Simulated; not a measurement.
# States layer by layer in Cs/W(100)

The density of states of Cs/W(100), projected onto the atoms of each layer (PBE, 6 × 6 k-points in the plane). Symbols along the top name the layers, the dashed line is the Fermi level. The brightest or darkest 1 % of values share one colour.

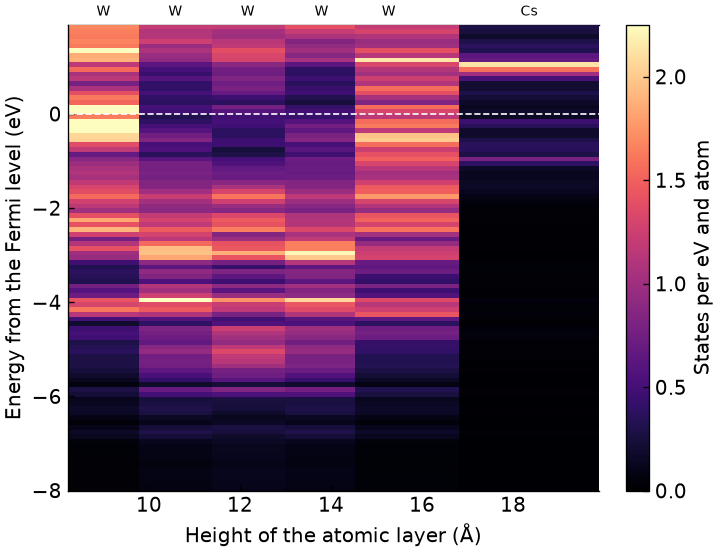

Within 1 eV of the Fermi level the W layer at 9.0 Å has the most states, 1.57 per eV and atom, and the Cs layer at 18.3 Å (one atom a cell, where full layers have four) the fewest, 0.40. There is one Cs atom to 39.9 Å² of surface. Cs sits on the upper face alone, in hollows; whether it would rather sit elsewhere isn't told here. The lower face is bare. Only some of the empty bands were computed, so the map stops below the last of them and may lack states near its top. Spin–orbit coupling is left out.

Cost of the run (relaxation of atoms and DOS, PBE, CsW20, 21 atoms, k-mesh 6×6×1, cutoff 420 eV): 2.5 min of wall time on 4 threads of AMD EPYC 9R45 (Zen 5), shared host.
